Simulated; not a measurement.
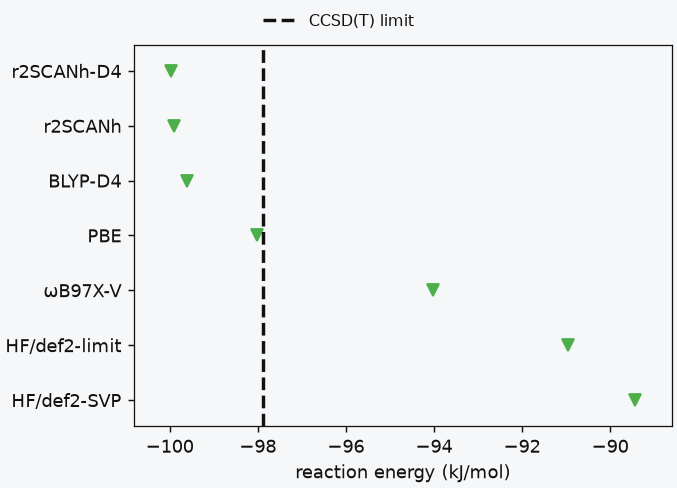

Electronic reaction energy of C₂H₇CdNO (C[N](C)[Cd][OH]) + C₂H₆GeO (C[CH2][Ge][OH]) [singlet] → C₂H₆CdO (C[CH2][Cd][OH]) + C₂H₇GeNO (C[N](C)[Ge][OH]) [singlet] (SMILES in brackets) at several levels (functionals in def2-TZVPP unless a basis is named), isolated molecules at PBE0-D4 triple-zeta geometries, minima by their frequencies, no zero-point or thermal terms. The line is frozen-core CCSD(T) at the basis limit (MP2 extrapolated from triple and quadruple zeta, plus CCSD(T) less MP2 in a smaller set). No dispersion term is added to r2SCANh and PBE. The distance of HF/def2-SVP to the limit includes basis error. Core potentials past Kr.

Q: What range do the values span, the line included?

A: From −100.0 kJ/mol (r2SCANh-D4) to −89.4 kJ/mol (HF/def2-SVP).

Q: Give the values.

A:
```csv
level,kJ/mol,less CCSD(T) limit
r2SCANh-D4,−100.0,−2.1
r2SCANh,−99.9,−2.0
BLYP-D4,−99.6,−1.7
PBE,−98.0,−0.1
ωB97X-V,−94.0,3.9
HF/def2-limit,−91.0,6.9
HF/def2-SVP,−89.4,8.4
CCSD(T) limit,−97.9,0.0
```

Known limits of this run: no scalar relativity up to krypton; outer-core shells are correlated without core-valence functions, which makes the correlated values less sure; one conformer of each flexible molecule.
